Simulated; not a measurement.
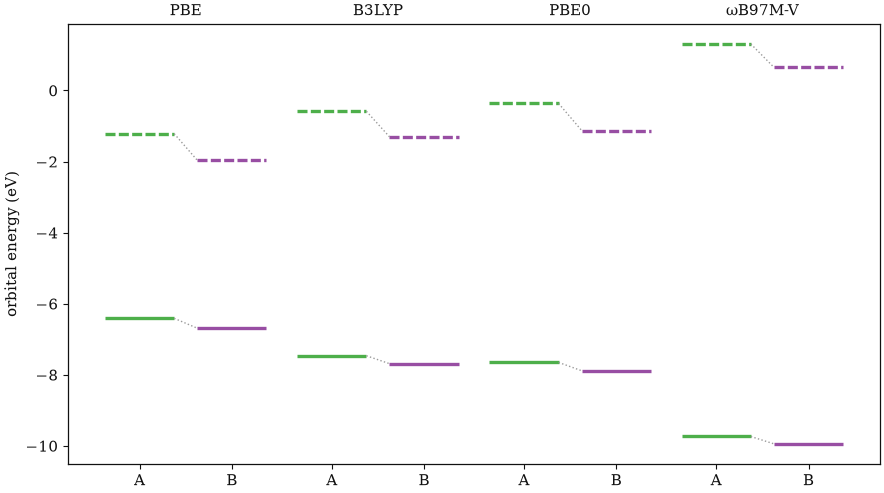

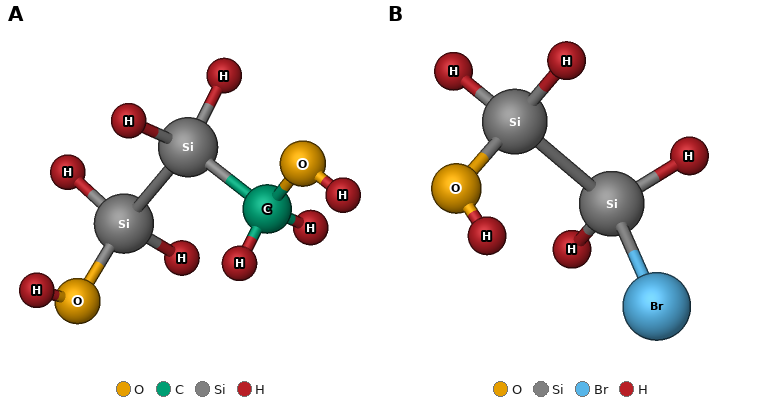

One change: A, CH₈O₂Si₂ (SMILES OC[SiH2][SiH2]O), becomes B, Si₂H₅OBr (SMILES O[SiH2][SiH2]Br). CH₃O (bound through C) on Si is replaced by Br. HOMO (solid) and LUMO (dashed) computed in def2-TZVPP at PBE0-D4/def2-TZVP geometries, both minima by their frequencies, gas phase. Empty levels above zero depend strongly on the basis.

> What does the change do to HOMO and LUMO?

PBE: the HOMO falls by 0.28 eV, the LUMO falls by 0.75 eV, and the separation goes from 5.20 to 4.73 eV. B3LYP: the HOMO falls by 0.22 eV, the LUMO falls by 0.72 eV, and the separation goes from 6.88 to 6.38 eV. PBE0: the HOMO falls by 0.23 eV, the LUMO falls by 0.76 eV, and the separation goes from 7.29 to 6.76 eV. ωB97M-V: the HOMO falls by 0.21 eV, the LUMO falls by 0.66 eV, and the separation goes from 11.05 to 10.60 eV.

> Do the functionals agree on the effect?

They agree on the direction for both levels; the HOMO shift lies between −0.28 and −0.21 eV and the LUMO shift between −0.76 and −0.66 eV, while the separations themselves differ by up to 5.9 eV between functionals.

Caveats: one conformer of each flexible molecule.
